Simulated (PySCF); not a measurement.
C₅H₇BOSi (SMILES C#CCC1=CBO[SiH2]1)

The calculation's input:

```
{"job": {"kind": "nmr", "xc": "PBE0", "basis": "pcSseg-1"}, "charge": 0, "multiplicity": 1}
C      2.794695     0.391550     1.428126
C      2.130096    -0.149985     0.593325
C      1.300343    -0.769171    -0.421390
C     -0.098721    -0.227706    -0.362931
C     -0.733071     0.371568    -1.385148
B     -2.180920     0.816568    -0.994892
O     -2.475414     0.504263     0.289009
Si    -1.269487    -0.248806     1.130743
H      3.392001     0.850846     2.157674
H      1.279579    -1.849883    -0.240788
H      1.742276    -0.590343    -1.407672
H     -0.253591     0.506224    -2.348131
H     -2.979490     1.352401    -1.662322
H     -0.892795     0.626187     2.231601
H     -1.759917    -1.575725     1.488848
```

Command:

```sh
OMP_NUM_THREADS=1 python probes_run.py task.json out
```

Geometry: GFN2-xTB.

Theory: PBE0/pcSseg-1, SCF density, gas phase, non-relativistic in PySCF.

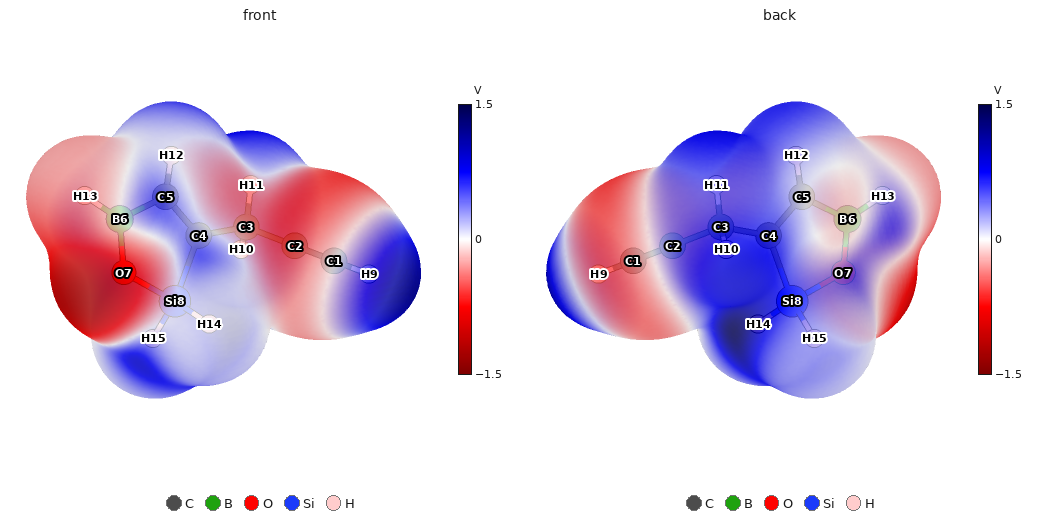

Figure 1. The electrostatic potential painted on the density surface at 0.001 e/bohr³, seen from the front and from behind; the colour scale runs from red (negative) to blue (positive).

Describe the electrostatic potential map.

The most negative region (about −1.2 V, or −28 kcal/mol for a unit charge) lies over O7, the most positive (about +1.3 V, or +30 kcal/mol for a unit charge) over Si8 and H9. O7 is a likely acceptor of a hydrogen bond.

How polar is the molecule by this calculation?

Its dipole moment is 1.92 D.

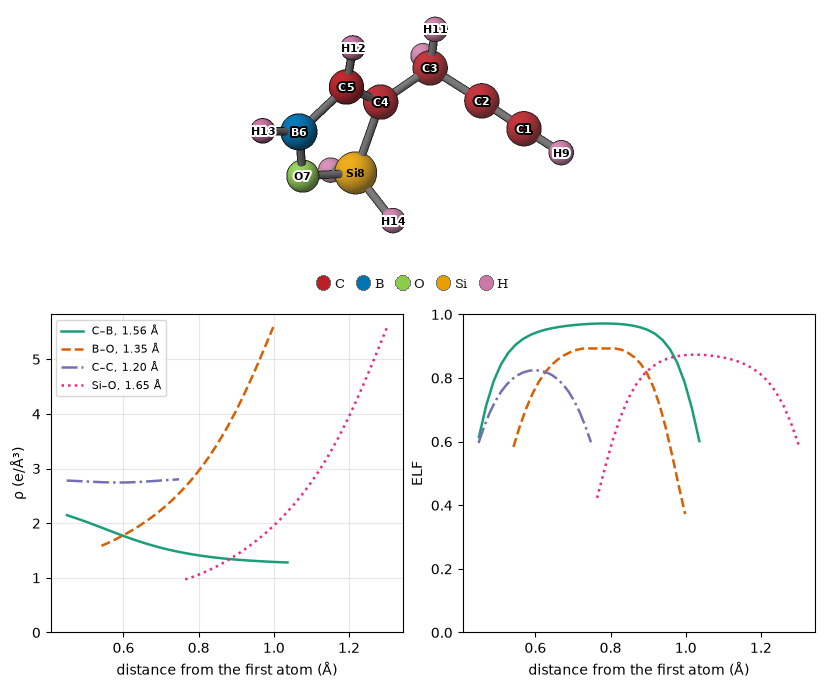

Figure 2. Electron density and electron localisation function along straight lines between neighbouring atoms. The curves leave out the atomic cores. The structure is drawn too.

Compare the contacts.

C–B (1.56 Å): ρ is about 1.4 e/Å³ halfway; the ELF peaks at about 1 between the atoms (a covalent bond).
B–O (1.35 Å): ρ at the midpoint is about 2.1 e/Å³; the ELF peaks at about 0.90 between the atoms (a polar covalent bond).
C–C (1.20 Å): ρ at the midpoint is about 2.7 e/Å³; the ELF peaks at about 0.80 between the atoms (a short, multiple covalent bond).
Si–O (1.65 Å): ρ at the midpoint is about 1.1 e/Å³; the ELF peaks at about 0.85 between the atoms: a polar covalent bond.

Timing: the PBE0/pcSseg-1 NMR shielding run behind this (15 atoms in its input) took 30 s on one thread of Arm Neoverse V2, with a peak memory of 0.81 GiB. The host was shared with other jobs, which can slow a run.
